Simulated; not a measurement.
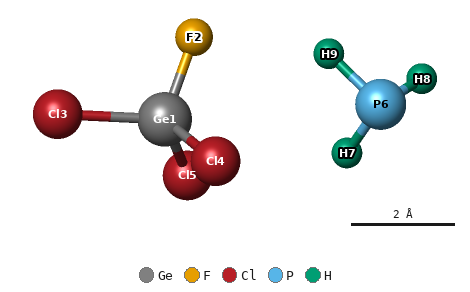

Fig. 1: The structure as given in the input (ball-and-stick view, seen at a tilt; atoms are numbered from 1 in the order of the input). Sticks mark near contacts.

Nudged elastic band of GePH3Cl3F

System: GePH3Cl3F.
Method: RKS PBE0-D4/def2-SVP.

One setting was made poor on purpose. It belongs to a series of runs on one base structure; here: band between the two ends. Figures and captions count atoms from 1; the log counts them from 0 in places.

Input file:
```yaml
crystal:
  periodic: [false, false, false]
  atoms:
    - { symbol: Ge, position_ang: [0.533807, -0.062521, -0.316195] }
    - { symbol: F, position_ang: [0.619415, -0.126617, 1.399976] }
    - { symbol: Cl, position_ang: [2.499241, 0.212997, -1.048595] }
    - { symbol: Cl, position_ang: [-0.720943, 1.557203, -0.846323] }
    - { symbol: Cl, position_ang: [-0.271507, -1.900308, -0.991156] }
    - { symbol: P, position_ang: [-3.257563, 0.268131, 1.5422] }
    - { symbol: H, position_ang: [-2.99729, -0.670469, 0.495303] }
    - { symbol: H, position_ang: [-3.79039, -0.735358, 2.408192] }
    - { symbol: H, position_ang: [-1.940969, 0.144843, 2.083198] }
basis:
  gaussian: { orbitals: def2-SVP }
hamiltonian:
  xc: pbe0
  dispersion: d4
neb:
  order_check: false
  images: 9
  f_tol: 0.05
  max_iterations: 60
  initial_path: linear
  final_atoms:
    - { symbol: Ge, position_ang: [-0.78773749, 0.00710921, -0.33235842] }
    - { symbol: F, position_ang: [-0.1369923, -0.73759969, 2.59490444] }
    - { symbol: Cl, position_ang: [1.1198161, 0.80827773, 0.36026687] }
    - { symbol: Cl, position_ang: [-1.16835383, 1.04294283, -2.17341742] }
    - { symbol: Cl, position_ang: [-0.42525465, -2.05000154, -0.80726048] }
    - { symbol: P, position_ang: [-2.46650817, 0.42949306, 1.18279153] }
    - { symbol: H, position_ang: [-3.43790478, 0.36390289, 0.13446032] }
    - { symbol: H, position_ang: [-2.58318973, -0.94803871, 1.52263115] }
    - { symbol: H, position_ang: [0.55992585, -0.22818479, 2.24458201] }
```

Run on 4 threads of Arm Neoverse V1, 24 GiB of memory available, shared host.

Launched with:
```bash
dft run input.yaml --threads 4 --pin off --max-ram 5120MiB --backend cpu --events-out ev --progress --plain --runs-dir out
```

Log:
```
Engine: dft, aarch64-unknown-linux-gnu
Functional definition: PBE0
  parameter a = 0.25
  parameter kappa = 0.804
  parameter beta = 0.06672455060314922
  exchange = (1 - a)*pbe_x(kappa = kappa, mu = beta*pi^2/3) + a*exact_x
  correlation = pbe_c(beta = beta)
1323 factors; integrals over basis functions are off by at most 4.0e-4 eV
mean field evaluation 1: about -106092.7843 eV, gradient 3.7e1 eV
mean field evaluation 2: about -106088.7479 eV, gradient 6.4e1 eV
mean field evaluation 4: about -106095.2311 eV, gradient 2.1e0 eV
mean field evaluation 8: about -106095.2586 eV, gradient 5.2e-2 eV
mean field evaluation 16: about -106095.2586 eV, gradient 3.4e-5 eV
mean field -106095.25863123 eV, -3898.9288407486 hartree, gradient 3.4e-5 eV, S^2 0.000000; 0 other end points of the search recorded, 0 dependent functions left out
the calculation of the forces begins
reference -106095.25865709 eV, -3898.9288416989 hartree; 55, 55 occupied and 78, 78 virtual orbitals, 1323 factors
1326 factors; integrals over basis functions are off by at most 9.1e-4 eV
mean field -106095.22640209 eV, -3898.9276563493 hartree, gradient 4.3e-5 eV, S^2 0.000000; 0 other end points of the search recorded, 0 dependent functions left out
[... from here on the field's lines of each further geometry are left out, up to the last ...]
NEB iter   1: max|band force component| = 6.709e0 eV/Å  barrier→ = 6.1157 eV  barrier← = 6.1208 eV  Δτ_max = 0.2000 Å  (311 SCF iters)
NEB iter   2: max|band force component| = 6.131e0 eV/Å  barrier→ = 4.6393 eV  barrier← = 4.6445 eV  Δτ_max = 0.2000 Å  (283 SCF iters)
NEB iter   3: max|band force component| = 9.003e0 eV/Å  barrier→ = 3.0998 eV  barrier← = 3.1049 eV  Δτ_max = 0.1013 Å  (274 SCF iters)
NEB iter   4: max|band force component| = 4.106e0 eV/Å  barrier→ = 2.4735 eV  barrier← = 2.4787 eV  Δτ_max = 0.1015 Å  (267 SCF iters)
NEB iter   5: max|band force component| = 1.272e0 eV/Å  barrier→ = 2.1027 eV  barrier← = 2.1079 eV  Δτ_max = 0.2000 Å  (264 SCF iters)
NEB iter   6: max|band force component| = 7.234e-1 eV/Å  barrier→ = 1.7683 eV  barrier← = 1.7735 eV  Δτ_max = 0.1986 Å  (263 SCF iters)
NEB iter   7: max|band force component| = 5.981e-1 eV/Å  barrier→ = 1.9820 eV  barrier← = 1.9871 eV  Δτ_max = 0.1974 Å  (264 SCF iters)
NEB iter   8: max|band force component| = 6.475e-1 eV/Å  barrier→ = 1.8993 eV  barrier← = 1.9045 eV  CI = image 5  Δτ_max = 0.1959 Å  (259 SCF iters)
NEB iter   9: max|band force component| = 6.102e-1 eV/Å  barrier→ = 2.2303 eV  barrier← = 2.2354 eV  CI = image 5  Δτ_max = 0.2000 Å  (261 SCF iters)
NEB iter  10: max|band force component| = 5.227e-1 eV/Å  barrier→ = 2.1439 eV  barrier← = 2.1491 eV  CI = image 5  Δτ_max = 0.1185 Å  (260 SCF iters)
NEB iter  11: max|band force component| = 4.923e-1 eV/Å  barrier→ = 2.0926 eV  barrier← = 2.0978 eV  CI = image 5  Δτ_max = 0.1643 Å  (261 SCF iters)
NEB iter  12: max|band force component| = 3.927e-1 eV/Å  barrier→ = 2.0607 eV  barrier← = 2.0659 eV  CI = image 5  Δτ_max = 0.1993 Å  (256 SCF iters)
NEB iter  13: max|band force component| = 4.640e-1 eV/Å  barrier→ = 2.0012 eV  barrier← = 2.0064 eV  CI = image 5  Δτ_max = 0.1000 Å  (255 SCF iters)
NEB iter  14: max|band force component| = 4.728e-1 eV/Å  barrier→ = 1.9657 eV  barrier← = 1.9709 eV  CI = image 5  Δτ_max = 0.1002 Å  (253 SCF iters)
NEB iter  15: max|band force component| = 4.077e-1 eV/Å  barrier→ = 1.9424 eV  barrier← = 1.9476 eV  CI = image 5  Δτ_max = 0.2000 Å  (246 SCF iters)
NEB iter  16: max|band force component| = 2.252e-1 eV/Å  barrier→ = 1.9220 eV  barrier← = 1.9272 eV  CI = image 5  Δτ_max = 0.2000 Å  (256 SCF iters)
NEB iter  17: max|band force component| = 4.282e-1 eV/Å  barrier→ = 1.9203 eV  barrier← = 1.9255 eV  CI = image 5  Δτ_max = 0.1008 Å  (254 SCF iters)
NEB iter  18: max|band force component| = 3.062e-1 eV/Å  barrier→ = 1.9056 eV  barrier← = 1.9107 eV  CI = image 5  Δτ_max = 0.1026 Å  (246 SCF iters)
NEB iter  19: max|band force component| = 1.377e-1 eV/Å  barrier→ = 1.9009 eV  barrier← = 1.9061 eV  CI = image 5  Δτ_max = 0.2000 Å  (246 SCF iters)
NEB iter  20: max|band force component| = 8.489e-2 eV/Å  barrier→ = 1.8995 eV  barrier← = 1.9047 eV  CI = image 5  Δτ_max = 0.2000 Å  (249 SCF iters)
NEB iter  21: max|band force component| = 9.484e-2 eV/Å  barrier→ = 1.8973 eV  barrier← = 1.9024 eV  CI = image 5  Δτ_max = 0.1011 Å  (242 SCF iters)
NEB iter  22: max|band force component| = 8.928e-2 eV/Å  barrier→ = 1.8945 eV  barrier← = 1.8996 eV  CI = image 5  Δτ_max = 0.1006 Å  (245 SCF iters)
NEB iter  23: max|band force component| = 8.082e-2 eV/Å  barrier→ = 1.8906 eV  barrier← = 1.8958 eV  CI = image 5  Δτ_max = 0.1014 Å  (238 SCF iters)
NEB iter  24: max|band force component| = 1.028e-1 eV/Å  barrier→ = 1.8864 eV  barrier← = 1.8916 eV  CI = image 5  Δτ_max = 0.0506 Å  (239 SCF iters)
NEB iter  25: max|band force component| = 1.024e-1 eV/Å  barrier→ = 1.8834 eV  barrier← = 1.8886 eV  CI = image 5  Δτ_max = 0.0507 Å  (244 SCF iters)
NEB iter  26: max|band force component| = 1.187e-1 eV/Å  barrier→ = 1.8802 eV  barrier← = 1.8854 eV  CI = image 5  Δτ_max = 0.0506 Å  (247 SCF iters)
NEB iter  27: max|band force component| = 1.307e-1 eV/Å  barrier→ = 1.8775 eV  barrier← = 1.8826 eV  CI = image 5  Δτ_max = 0.1009 Å  (246 SCF iters)
NEB iter  28: max|band force component| = 1.407e-1 eV/Å  barrier→ = 1.8750 eV  barrier← = 1.8802 eV  CI = image 5  Δτ_max = 0.1011 Å  (251 SCF iters)
NEB iter  29: max|band force component| = 1.635e-1 eV/Å  barrier→ = 1.8722 eV  barrier← = 1.8774 eV  CI = image 5  Δτ_max = 0.1017 Å  (252 SCF iters)
NEB iter  30: max|band force component| = 1.225e-1 eV/Å  barrier→ = 1.8693 eV  barrier← = 1.8744 eV  CI = image 5  Δτ_max = 0.1009 Å  (255 SCF iters)
NEB iter  31: max|band force component| = 1.013e-1 eV/Å  barrier→ = 1.8663 eV  barrier← = 1.8715 eV  CI = image 5  Δτ_max = 0.1000 Å  (260 SCF iters)
NEB iter  32: max|band force component| = 5.925e-2 eV/Å  barrier→ = 1.8635 eV  barrier← = 1.8686 eV  CI = image 5  Δτ_max = 0.1991 Å  (261 SCF iters)
NEB iter  33: max|band force component| = 8.256e-2 eV/Å  barrier→ = 1.8613 eV  barrier← = 1.8664 eV  CI = image 5  Δτ_max = 0.0990 Å  (258 SCF iters)
NEB iter  34: max|band force component| = 1.312e-1 eV/Å  barrier→ = 1.8595 eV  barrier← = 1.8646 eV  CI = image 5  Δτ_max = 0.0498 Å  (255 SCF iters)
NEB iter  35: max|band force component| = 9.383e-2 eV/Å  barrier→ = 1.8572 eV  barrier← = 1.8623 eV  CI = image 5  Δτ_max = 0.0498 Å  (241 SCF iters)
NEB iter  36: max|band force component| = 8.171e-2 eV/Å  barrier→ = 1.8561 eV  barrier← = 1.8613 eV  CI = image 5  Δτ_max = 0.0498 Å  (237 SCF iters)
NEB iter  37: max|band force component| = 7.590e-2 eV/Å  barrier→ = 1.8553 eV  barrier← = 1.8604 eV  CI = image 5  Δτ_max = 0.0499 Å  (238 SCF iters)
NEB iter  38: max|band force component| = 7.867e-2 eV/Å  barrier→ = 1.8544 eV  barrier← = 1.8596 eV  CI = image 5  Δτ_max = 0.0499 Å  (243 SCF iters)
NEB iter  39: max|band force component| = 8.181e-2 eV/Å  barrier→ = 1.8536 eV  barrier← = 1.8588 eV  CI = image 5  Δτ_max = 0.0994 Å  (225 SCF iters)
NEB iter  40: max|band force component| = 7.952e-2 eV/Å  barrier→ = 1.8528 eV  barrier← = 1.8579 eV  CI = image 5  Δτ_max = 0.1972 Å  (236 SCF iters)
NEB iter  41: max|band force component| = 1.671e-1 eV/Å  barrier→ = 1.8518 eV  barrier← = 1.8570 eV  CI = image 5  Δτ_max = 0.0981 Å  (250 SCF iters)
NEB iter  42: max|band force component| = 1.815e-1 eV/Å  barrier→ = 1.8513 eV  barrier← = 1.8564 eV  CI = image 5  Δτ_max = 0.0503 Å  (244 SCF iters)
NEB iter  43: max|band force component| = 8.492e-2 eV/Å  barrier→ = 1.8517 eV  barrier← = 1.8569 eV  CI = image 5  Δτ_max = 0.0994 Å  (249 SCF iters)
the calculation of the forces begins
reference -106095.17581173 eV, -3898.9257971880 hartree; 55, 55 occupied and 78, 78 virtual orbitals, 1326 factors
1326 factors; integrals over basis functions are off by at most 1.3e-3 eV
mean field -106093.36616627 eV, -3898.8592939440 hartree, gradient 1.2e-5 eV, S^2 0.000000; 1 other end points of the search recorded, 0 dependent functions left out
the calculation of the forces begins
reference -106093.36618957 eV, -3898.8592948001 hartree; 55, 55 occupied and 78, 78 virtual orbitals, 1326 factors
NEB iter  44: max|band force component| = 4.101e-2 eV/Å  barrier→ = 1.8504 eV  barrier← = 1.8555 eV  CI = image 5  Δτ_max = 0.0000 Å  (478 SCF iters)
```

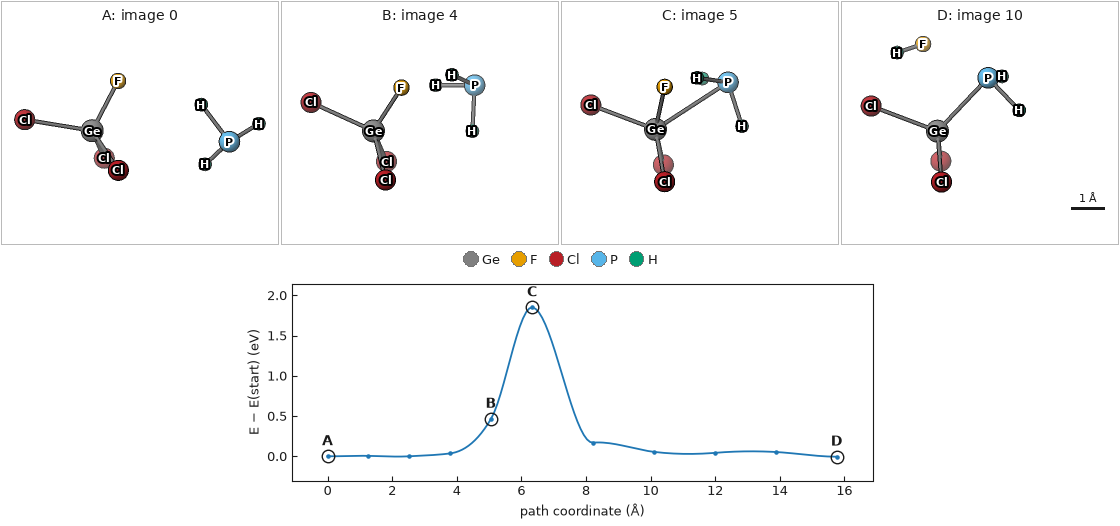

Fig. 2: Images of the last band (counted from 0; ball-and-stick, seen at a tilt) above the energy along the path; the line is a cubic interpolation that uses the forces. The highest image is number 5, 1.850 eV above the start and 1.856 eV above the end (the climbing image); the end lies 0.005 eV below the start. A further maximum stands at image 9, 0.053 eV from the start, so the path isn't one elementary step. The path is 15.77 Å long. The band converged in 44 iterations.

```
Total energy: -106093.68790347 eV, -3898.8711175682 hartree
Atom 0 at    -0.376928    -0.024175    -0.029637 Å, force    -0.010188     0.000539     0.010906 eV/Å
Atom 1 at    -0.111393     1.210380     1.432332 Å, force    -0.013481     0.000278     0.006346 eV/Å
Atom 2 at     1.582397    -0.822171     0.291838 Å, force    -0.008156    -0.004204    -0.009976 eV/Å
Atom 3 at    -0.595879     1.596051    -1.407171 Å, force     0.005969    -0.005605    -0.007138 eV/Å
Atom 4 at    -1.222812    -1.658274    -1.227405 Å, force     0.017683     0.000558    -0.015058 eV/Å
Atom 5 at    -2.413086    -0.366848     1.746047 Å, force    -0.011010    -0.004680     0.009016 eV/Å
Atom 6 at    -3.075460    -0.205518     0.503763 Å, force     0.001176     0.000726     0.004673 eV/Å
Atom 7 at    -1.910648    -1.683007     1.594760 Å, force    -0.000780     0.002736     0.002240 eV/Å
Atom 8 at    -1.202389     0.641464     1.822074 Å, force     0.018787     0.009653    -0.001010 eV/Å
Dipole moment:    -0.443469    -0.133591     0.318247 e Å
this run last wrote the band of iteration 44 to [file]
```

The last band as extended XYZ (Å, eV, eV/Å):
```
9
Properties=species:S:1:pos:R:3:forces:R:3 image=0 energy=-106095.53826
Ge    0.5338   -0.0625   -0.3162    0.0048  -0.0198   0.0021
F     0.6194   -0.1266    1.4000   -0.0037   0.0090  -0.0081
Cl    2.4992    0.2130   -1.0486   -0.0088   0.0135  -0.0001
Cl   -0.7209    1.5572   -0.8463    0.0179  -0.0094   0.0053
Cl   -0.2715   -1.9003   -0.9912   -0.0107   0.0095   0.0018
P    -3.2576    0.2681    1.5422    0.0258  -0.0172  -0.0192
H    -2.9973   -0.6705    0.4953   -0.0012   0.0152   0.0211
H    -3.7904   -0.7354    2.4082   -0.0029  -0.0044   0.0054
H    -1.9410    0.1448    2.0832   -0.0210   0.0036  -0.0084
9
Properties=species:S:1:pos:R:3:forces:R:3 image=1 energy=-106095.53310
Ge    0.4676   -0.1128   -0.2650    0.0002   0.0000   0.0011
F     0.5505    0.0910    1.4402   -0.0014   0.0018  -0.0008
Cl    2.4491   -0.1304   -1.0061   -0.0004  -0.0020   0.0005
Cl   -0.6217    1.5167   -1.0627    0.0003  -0.0004  -0.0019
Cl   -0.5075   -1.9485   -0.6589   -0.0013  -0.0003   0.0023
P    -3.3515    0.1519    1.7681   -0.0009  -0.0021   0.0014
H    -3.1048   -0.0581    0.3775   -0.0012   0.0053   0.0005
H    -3.2293   -1.2372    2.0767    0.0050  -0.0036  -0.0043
H    -1.9786    0.4152    2.0568   -0.0004   0.0011   0.0011
9
Properties=species:S:1:pos:R:3:forces:R:3 image=2 energy=-106095.53849
Ge    0.4032   -0.1553   -0.3185   -0.0152  -0.0291   0.0106
F     0.3022    0.3184    1.3305    0.0172   0.0034   0.0013
Cl    2.4556   -0.2968   -0.8123   -0.0064   0.0280  -0.0145
Cl   -0.5852    1.3101   -1.4815    0.0105   0.0049   0.0103
Cl   -0.5374   -2.0397   -0.5320    0.0046  -0.0169   0.0021
P    -3.3274   -0.0866    1.9606   -0.0028   0.0055   0.0003
H    -3.2245    0.5029    0.6631    0.0063   0.0023  -0.0074
H    -2.7376   -1.3140    1.5308   -0.0116   0.0044   0.0006
H    -2.0749    0.4489    2.3857   -0.0025  -0.0024  -0.0033
9
Properties=species:S:1:pos:R:3:forces:R:3 image=3 energy=-106095.50276
Ge    0.3625   -0.0082   -0.3991    0.0033  -0.0196   0.0021
F     0.0851    0.5514    1.2027    0.0156  -0.0211   0.0013
Cl    2.3897   -0.6022   -0.4928    0.0300   0.0366  -0.0432
Cl   -0.0885    1.5922   -1.7052    0.0363   0.0011  -0.0152
Cl   -0.8927   -1.6646   -0.8026    0.0051  -0.0032   0.0076
P    -3.2537   -0.2707    2.0991   -0.0205   0.0057   0.0101
H    -3.3556    0.0087    0.7014   -0.0147   0.0019   0.0066
H    -2.4866   -1.4539    1.8742   -0.0216   0.0006   0.0143
H    -2.0864    0.5353    2.2489   -0.0335  -0.0019   0.0165
9
Properties=species:S:1:pos:R:3:forces:R:3 image=4 energy=-106095.07299
Ge    0.0481    0.0790   -0.2837    0.2456   0.0923  -0.1938
F    -0.1119    0.9702    1.1900    0.0074  -0.1449  -0.1063
Cl    1.9479   -0.7958    0.0220    0.1991   0.0266  -0.2022
Cl   -0.2375    1.6194   -1.7024    0.2032   0.0634  -0.1855
Cl   -1.1990   -1.5103   -0.9628    0.0554   0.0698   0.1528
P    -2.8591   -0.4204    2.0243   -0.2775  -0.0606   0.1904
H    -3.1237   -0.1621    0.6425   -0.0305   0.0151   0.1055
H    -2.0464   -1.5603    1.7310   -0.0703   0.0606   0.0789
H    -1.7447    0.4681    2.0658   -0.3324  -0.1223   0.1602
9
Properties=species:S:1:pos:R:3:forces:R:3 image=5 energy=-106093.68788
Ge   -0.3769   -0.0242   -0.0296   -0.0102   0.0005   0.0109
F    -0.1114    1.2104    1.4323   -0.0135   0.0003   0.0063
Cl    1.5824   -0.8222    0.2918   -0.0082  -0.0042  -0.0100
Cl   -0.5959    1.5961   -1.4072    0.0060  -0.0056  -0.0071
Cl   -1.2228   -1.6583   -1.2274    0.0177   0.0006  -0.0151
P    -2.4131   -0.3668    1.7460   -0.0110  -0.0047   0.0090
H    -3.0755   -0.2055    0.5038    0.0012   0.0007   0.0047
H    -1.9106   -1.6830    1.5948   -0.0008   0.0027   0.0022
H    -1.2024    0.6415    1.8221    0.0188   0.0097  -0.0010
9
Properties=species:S:1:pos:R:3:forces:R:3 image=6 energy=-106095.36880
Ge   -0.6550   -0.4243   -0.4272    0.0055   0.0134   0.0189
F     0.0444    1.7468    2.2693    0.0053  -0.0171  -0.0259
Cl    1.2911   -1.0496    0.1943    0.0060   0.0059  -0.0027
Cl   -0.5529    1.5346   -1.2697    0.0019   0.0088  -0.0041
Cl   -1.2893   -1.7573   -1.9903    0.0014   0.0038   0.0142
P    -2.0837   -0.4451    1.3827   -0.0129   0.0067   0.0260
H    -3.2552   -0.3381    0.5773    0.0085   0.0059  -0.0079
H    -2.1132   -1.8691    1.4461    0.0033   0.0011   0.0019
H    -0.7124    1.2902    2.5441   -0.0190  -0.0285  -0.0204
9
Properties=species:S:1:pos:R:3:forces:R:3 image=7 energy=-106095.48353
Ge   -0.7922   -0.2774   -0.3085    0.0241  -0.0352   0.0347
F    -0.1009    1.0524    2.4121   -0.0216  -0.0380   0.0065
Cl    1.0958   -1.1821    0.1270    0.0070  -0.0192   0.0039
Cl   -0.4185    1.8408   -0.6187    0.0005   0.0017   0.0570
Cl   -1.4214   -1.0500   -2.2140   -0.0112   0.0452  -0.0085
P    -2.4050   -0.5125    1.3225   -0.0535   0.0184  -0.0132
H    -3.2491   -1.2056    0.4019   -0.0211  -0.0556  -0.0068
H    -1.8036   -1.7131    1.8058    0.0414   0.0295   0.0078
H    -0.2313    1.7353    1.7986    0.0344   0.0534  -0.0814
9
Properties=species:S:1:pos:R:3:forces:R:3 image=8 energy=-106095.49563
Ge   -0.9007   -0.0765   -0.4122    0.0085   0.0024   0.0019
F    -0.2755    0.9445    2.5508    0.0027   0.0093  -0.0077
Cl    1.0562   -0.6302    0.3843   -0.0018  -0.0215   0.0001
Cl   -0.6725    1.8897   -1.2231    0.0068   0.0040   0.0116
Cl   -1.1953   -1.4077   -2.0740   -0.0075   0.0081  -0.0046
P    -2.5879   -0.1925    1.1566    0.0019  -0.0110  -0.0046
H    -3.2999   -1.1064    0.3155   -0.0009  -0.0071   0.0040
H    -1.9073   -1.2373    1.8487   -0.0004  -0.0016   0.0025
H     0.4566    0.5043    2.1801   -0.0092   0.0174  -0.0032
9
Properties=species:S:1:pos:R:3:forces:R:3 image=9 energy=-106095.48516
Ge   -0.8838   -0.0185   -0.4848    0.0004   0.0020  -0.0015
F    -0.1356    0.1004    2.9759    0.0034  -0.0114   0.0021
Cl    1.1655    0.1946    0.2252    0.0010   0.0109  -0.0003
Cl   -1.1878    1.6053   -1.8493   -0.0072  -0.0035  -0.0078
Cl   -0.8898   -1.8325   -1.6326    0.0047  -0.0047   0.0069
P    -2.4437    0.0795    1.2021    0.0023   0.0054  -0.0006
H    -3.4038   -0.4403    0.2726   -0.0014   0.0077  -0.0013
H    -2.0777   -1.2116    1.6811   -0.0026  -0.0023  -0.0005
H     0.5307    0.2110    2.3365   -0.0006  -0.0041   0.0031
9
Properties=species:S:1:pos:R:3:forces:R:3 image=10 energy=-106095.54341
Ge   -0.9967    0.0310   -0.3623    0.0062  -0.0075   0.0094
F     0.2900   -0.9255    2.2790    0.0002   0.0027  -0.0002
Cl    1.0929    0.6231   -0.1541   -0.0022  -0.0007  -0.0015
Cl   -1.7224    1.1945   -2.0137   -0.0045   0.0096  -0.0119
Cl   -0.9692   -2.0212   -0.9759    0.0014  -0.0006   0.0009
P    -2.1923    0.5162    1.5422    0.0012   0.0001   0.0020
H    -3.3969    0.5929    0.7742   -0.0005  -0.0019   0.0015
H    -2.3553   -0.8622    1.8588    0.0008   0.0015  -0.0017
H     0.9236   -0.4609    1.7784   -0.0025  -0.0032   0.0016
```

Summary:

| quantity | value |
| --- | --- |
| outcome | converged |
| highest image above the start | 1.850 eV |
| highest image above the end | 1.855 eV |
| wall time | 19 min (CPU time 71 min) |
| peak memory | 0.46 GiB |

Remarks:

A deliberately poor setting: straight start. Whether the highest image is a saddle point, and of what order, was not checked.
